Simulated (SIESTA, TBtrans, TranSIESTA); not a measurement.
# Transport through 7 atomic layers of Si(001), Si-terminated, between Al(100) leads (relaxed at zero bias, lead layers held), part 4 of 4

Aim: how much does the transmission of 7 atomic layers of Si(001), Si-terminated, between Al(100) leads (relaxed at zero bias, lead layers held) hang on the level of theory, and what does each level cost? The current runs along the third cell vector; the first and last atoms are layers of the leads.

SIESTA 5.4.2, TranSIESTA 5.4.2 and TBtrans 5.4.2; PBE, numerical atomic orbitals (DZP), PseudoDojo norm-conserving files converted to PSML; other levels are named step by step (the session's first sound run).

So far, transmission at the Fermi level: step 5 (transmission at zero bias) 0.281; step 7 (case periodic cell) 0.280; step 9 (case basis SZP, periodic cell) 0.247; step 11 (LDA PseudoDojo norm-conserving, case functional LDA, periodic …) 0.300.

## 13. Transmission at zero bias

This step: PBE, numerical atomic orbitals (DZP), PseudoDojo norm-conserving files converted to PSML; Hamiltonian of the periodic cell between leads' self-energies (TBtrans 5.4.2).

Contents of TBT.fdf:

```
TS.Voltage 0 eV
TBT.HS DEV.TSHS
%block TBT.k
  24 0 0 0.0
  0 24 0 0.0
  0 0 1 0.0
%endblock TBT.k
%block TBT.Contour.line
  from -0.62 eV to 0.62 eV
  delta 0.04 eV
  method mid-rule
%endblock TBT.Contour.line
TBT.T.Bulk true
TBT.DOS.Gf true
TBT.T.Eig 0
TBT.Elecs.Eta 0.0001 eV
%include DEV.fdf
```

Run with:

```sh
$ OMP_NUM_THREADS=1 mpirun -n 4 tbtrans TBT.fdf > dense.tbt0.out
```

Log:

```text
[set-up: chosen lines alone; mixer, timer, moment and ruler lines and repeats of a warning are left out throughout]
                           *  WELCOME TO TBtrans  *
reinit: Reading from file TBT.fdf
reinit: System Label: DEV
tbt: Number of transport k-points = 290
tbt: Electronic temperature (reference)             =  300.0000 K
tbt: No applied bias
tbt:           >> Electrodes <<
tbt: >> Left
tbt:   Chemical shift                               =    0.000000 eV
tbt:   Electronic temperature                       =  300.000000 K
[...]
tbt:   Electronic temperature                       =  300.000000 K
tbt:   Electrode self-energy imaginary Eta          =  0.1000E-03 eV
ts:              >> TBtrans contour <<
 Left principal cell is perfect!
 Right principal cell is perfect!
Region (17): [A]-device
  [ 9 -- 25 ]
  [ 1 -- 8 ]
  [ 9 -- 15 ]
  [ 26 -- 33 ]
  [ 19 -- 25 ]
Region (3): [TRI] device region
tbt: [memory] sum of electrode and sparse: 23.190 MB
tbt: Estimated file size of DEV.TBT.nc: 14.830 MB
[...]
Currents (ensure entire Fermi function window):
Left -> Right, V [V] / I [A]:  0.00000     V /  0.00000     A
Left -> Right, V [V] / P [W]:  0.00000     V /  0.00000     W
```

Run time: 4.6 min. Hardware: 4 MPI ranks of Arm Neoverse V2, shared host; peak memory 0.28 GiB.

One spin. The transmission by energy, zero at the Fermi level:

| energy (eV) | transmission |
| --- | --- |
| -0.600 | 0.298 |
| -0.480 | 0.239 |
| -0.320 | 0.222 |
| -0.200 | 0.230 |
| -0.080 | 0.264 |
| 0.000 | 0.295 |
| 0.080 | 0.315 |
| 0.200 | 0.350 |
| 0.320 | 0.390 |
| 0.480 | 0.427 |
| 0.600 | 0.457 |

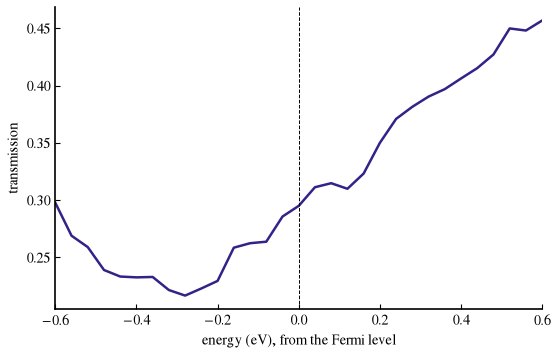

Transmission against energy.

The conductance is 0.295 G0, 3.1 % over that of the case PBE, DZP. Per area that is a resistance of 0.00713 Ω µm², or 6.47 fΩ m² once the contact resistance of the lead's 3.186 channels (thermal mean) is taken off.

## 14. The ladder of levels

This step: transmission of one junction over levels of basis, functional and code, with cost (SIESTA post-processed).

The levels are set side by side. They share one geometry, unless a row names other leads, so they differ by the settings that each row names.

Times from shared hosts. Ladder, by row:

| level | program | T at E_F, sum over listed spins | conductance (G0) | r.m.s. of T(E) from the first row | core-minutes, all zero-bias steps |
| --- | --- | --- | --- | --- | --- |
| PBE, DZP | TBtrans | 0.2814 | 0.2864 | 0 | 39.93 |
| periodic cell | TBtrans | 0.2804 | 0.2887 | 0.007129 | 14.45 |
| basis SZP, periodic cell | TBtrans | 0.2469 | 0.2561 | 0.04077 | 7.51 |
| functional LDA, periodic cell | TBtrans | 0.2999 | 0.3093 | 0.02977 | 14.83 |
| periodic cell, transverse k mesh 24×24 | TBtrans | 0.295 | 0.2954 | 0.02221 | 28.04 |

1e-10 stands for smaller values and for energies where a level's lead has no channel. Transmission against energy, zero at the Fermi level:

| energy (eV) | PBE, DZP | periodic cell | basis SZP, periodic cell | functional LDA, periodic cell | periodic cell, transverse k mesh … |
| --- | --- | --- | --- | --- | --- |
| -0.600 | 0.283 | 0.278 | 0.249 | 0.297 | 0.298 |
| -0.520 | 0.244 | 0.245 | 0.209 | 0.261 | 0.259 |
| -0.400 | 0.236 | 0.230 | 0.195 | 0.255 | 0.233 |
| -0.320 | 0.255 | 0.250 | 0.220 | 0.266 | 0.222 |
| -0.200 | 0.274 | 0.273 | 0.240 | 0.292 | 0.230 |
| -0.120 | 0.287 | 0.282 | 0.240 | 0.314 | 0.262 |
| 0.000 | 0.281 | 0.280 | 0.247 | 0.300 | 0.295 |
| 0.120 | 0.283 | 0.286 | 0.253 | 0.321 | 0.310 |
| 0.200 | 0.319 | 0.329 | 0.285 | 0.358 | 0.350 |
| 0.320 | 0.421 | 0.417 | 0.359 | 0.421 | 0.390 |
| 0.400 | 0.391 | 0.394 | 0.347 | 0.420 | 0.406 |
| 0.480 | 0.444 | 0.418 | 0.363 | 0.500 | 0.427 |
| 0.600 | 0.452 | 0.453 | 0.406 | 0.483 | 0.457 |

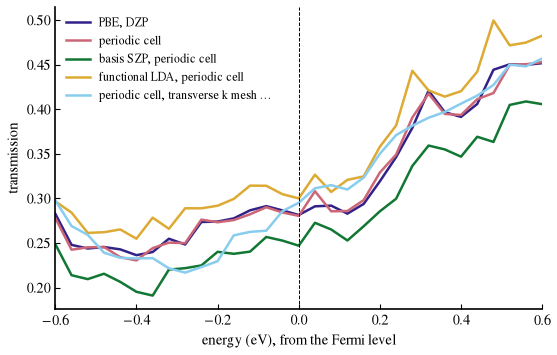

Transmission against energy.

## 15. Results

```
conductance, PBE, DZP                                                                : 0.286 G₀
conductance, periodic cell                                                           : 0.289 G₀
conductance, basis SZP, periodic cell                                                : 0.256 G₀
conductance, functional LDA, periodic cell                                           : 0.309 G₀
conductance, periodic cell, transverse k mesh 24×24                                  : 0.295 G₀
largest force component left on a free atom in the relaxation shown, at its settings : 0.0595 eV/Å
```

**Reading.** The conductance is 0.286 G0 by PBE, DZP and spans 0.256 (basis SZP, periodic cell) to 0.309 G0 (functional LDA, periodic cell) over the 5 levels of the ladder counted here; side tests aren't counted. So the choice matters moderately. In the case PBE, DZP the junction passes 8.9 % of what the lead's channels allow. Among rungs that give a conductance the cost spans 7.5 to 40 core-minutes on shared hosts, where costs within about 30 % count as alike and the number of cycles enters too; among the ladder's rungs the cheapest within 10 % of the conductance by PBE, DZP is periodic cell or functional LDA, periodic cell, a match at the Fermi level that need not hold over the whole curve. T(E) is not on one transverse mesh throughout (12×12 and 24×24), so differences between cases hold the meshes' errors too. TranSIESTA warns that the electrodes have fewer than the 20 k-points along the current that it recommends. The first level has open boundaries; rungs on a periodic cell are best compared with each other, since against an open run the change of boundary enters too. The barrier is strained to the lead's lattice, with one termination and registry; semilocal functionals give it too small a gap. Of the session's 17 records, 4 are not shown: repeated electrode runs and relaxations, cycles of the same form as earlier ones, some side tests of settings, or summaries that rest on unsound runs.

[Logs are printed without paths, hosts, clocks, repeated set-up lines and the standing remarks that a program may print on its own settings, such as how far it seeks lower states.]

[Hosts, paths, dates, database ids (printed as entryN), source tags and the programs' standing remarks are cut or masked in the printed files.]

[The hand estimate by Mott's formula is printed only where it lies within 25 % of the full integral.]
